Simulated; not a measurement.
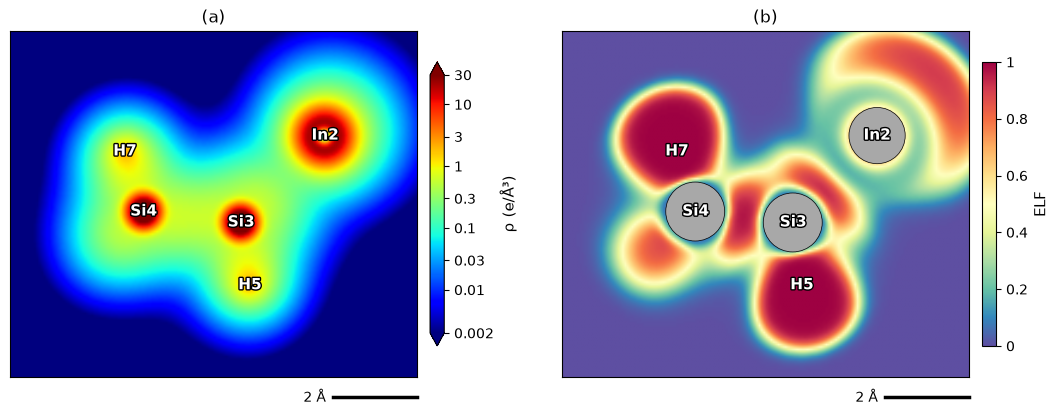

Figure. H3IInSi2 (doublet). (a) electron density; (b) ELF on the plane of atoms In2, Si3 and Si4. Grey discs cover the atomic cores in the ELF map.

Geometry: B3LYP-D3(BJ)/def2-SVP; core potentials replace the inner electrons of I and In.

All numbers below come from isolated molecule in a Gaussian basis; Kohn-Sham density functional theory, functional PBE0.

The calculation's input:

```
crystal:
  periodic: [false, false, false]
  atoms:
    - {symbol: I, position_ang: [-1.644173, 1.123176, -1.895304]}
    - {symbol: In, position_ang: [-0.718969, 3.802850, -0.219331]}
    - {symbol: Si, position_ang: [-0.727449, 1.053831, 0.618717]}
    - {symbol: Si, position_ang: [1.019567, -0.480722, 0.492424]}
    - {symbol: H, position_ang: [-1.854255, 0.292470, 1.262425]}
    - {symbol: H, position_ang: [0.742101, -1.865544, -0.003174]}
    - {symbol: H, position_ang: [2.233390, 0.055429, -0.199367]}
basis:
  gaussian:
    orbitals: def2-TZVPD
hamiltonian:
  xc: pbe0
magnetization:
  spin_polarized: true
  initial_magnetization: 1
output: {forces: true, orbitals: {seedname: orbitals}}
```

Command:

```sh
dft run input.yaml --threads 2 --pin off --max-ram 4350MiB --events-out events.jsonl --progress --plain --runs-dir runs
```

> What do the fields say about this system?

Atoms in the plane: In, Si and H. Si–Si (2.33 Å): the density is about 0.61 e/Å³ at the midpoint; the ELF peaks at about 0.95 between the atoms: localised, covalent bonding. In–Si (2.87 Å): ρ is about 0.28 e/Å³ halfway; the ELF peaks at about 0.90 in the valence shell of Si, 1.1 Å from its nucleus, and drops to about 0.20 between the two atoms. Si–H (1.50 Å): the density is about 0.78 e/Å³ at the midpoint; the ELF climbs to about 1 towards the hydrogen, as it does in any bond to H.

Cost: the run behind this (7 atoms in its input) took 73 s of wall time on 2 threads of AMD EPYC (Zen 3). The host was shared, and the program was a development build.
